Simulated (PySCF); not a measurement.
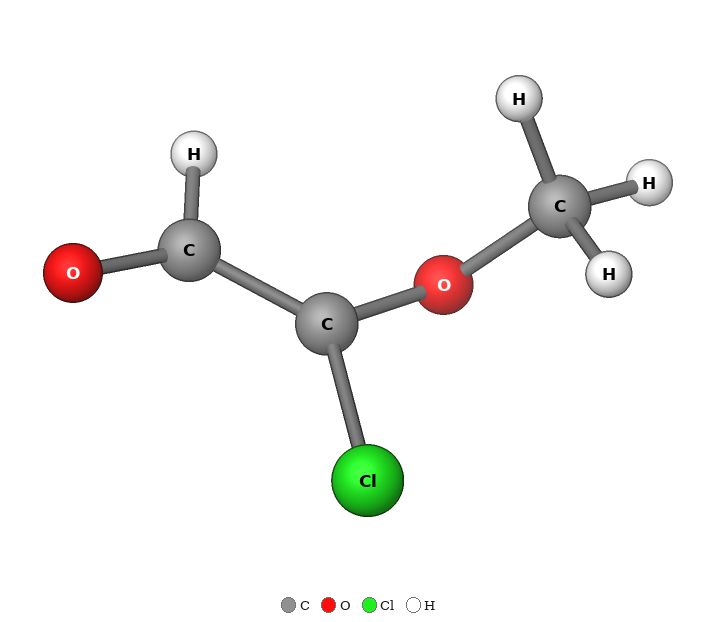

State: charge −1, singlet. The computed structure is the end point of a PBE0-D3(BJ)/def2-SVP optimisation. No frequency run is at hand to confirm it as a minimum. Method: PBE0/def2-SVPD, gas phase (PySCF 2.14.0).

Predict the main results.

The species is C3H4ClO2(-) (`CO/C(Cl)=C/[O-]`).
- HOMO energy (Kohn–Sham orbital): −0.16 eV
- mean static polarisability: 75.6 bohr³

Run time: the TDDFT PBE0/def2-SVPD run behind this (10 atoms in its input) took 29 s (wall time) on one thread (processor not recorded).
